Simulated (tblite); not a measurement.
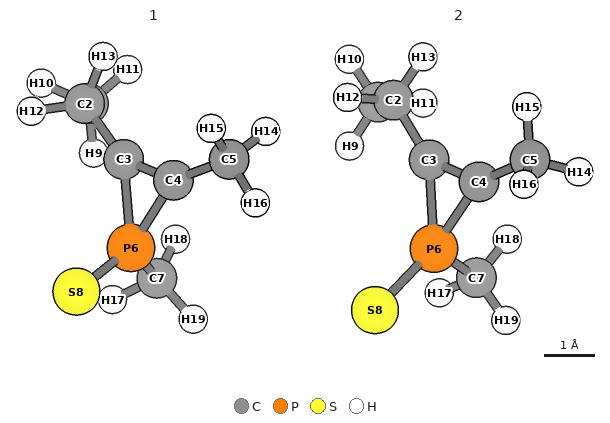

Two geometries of C₆H₁₁PS, drawn at one scale. One is the start of a relaxation, the other its converged end. A ball-and-stick model, seen from a free direction.

The calculation used tblite 0.8.0, GFN2-xTB geometry optimisation, gas phase. 

Question: Which of the two is the end point?

Answer: Structure 2 is the relaxed one. The energy falls by 177.7 kJ/mol in 136 geometry steps. The atom that moves furthest after the best rigid fit is an H atom (1.05 Å). Largest moves by element: H 1.05 Å, S 0.45 Å, C 0.33 Å, P 0.13 Å. Some distances before and after: P–S 1.714 → 1.942 Å, C–P 1.799 → 1.839 Å, C–C 1.508 → 1.473 Å, C–H 1.119 → 1.086 Å. Among the angles between lasting bonds that change: C–P–C 120.4° → 110.9°, C–P–S 118.1° → 127.1°, C–C–H 103.3° → 109.3°. Groups turn about C–C by about 50°, C–C by about 30°.
